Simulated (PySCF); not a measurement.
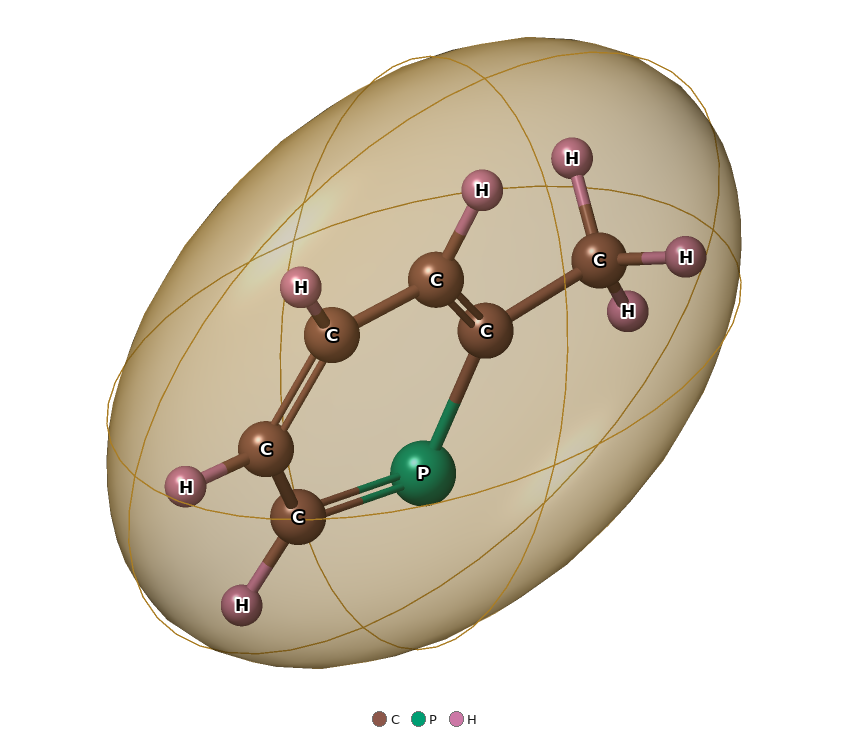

The ellipsoid shows the static dipole polarisability: its half-axes are proportional to the principal values. Computed geometry: GFN2-xTB optimisation. No frequency run is at hand to confirm it as a minimum. Computed with PBE0/def2-SVPD (PySCF 2.14.0).

How large and how anisotropic is the polarisability?

Answer. Principal values 59.0, 105.5, 114.8 bohr³; mean 93.1 bohr³ (13.80 Å³); anisotropy 51.8 bohr³, so the longest axis is 1.95 times the shortest.

The geometry is semi-empirical. Around P such bond lengths and angles can be off by a tenth of an ångström or more and by several degrees, and values that hang on the shape move with them.

Timing: the TDDFT PBE0/def2-SVPD run behind this (14 atoms in its input) took 67 s of wall time on one thread of Intel Xeon at 2.5 GHz, with a peak memory of 0.83 GiB. The host was shared, so the time is rough.
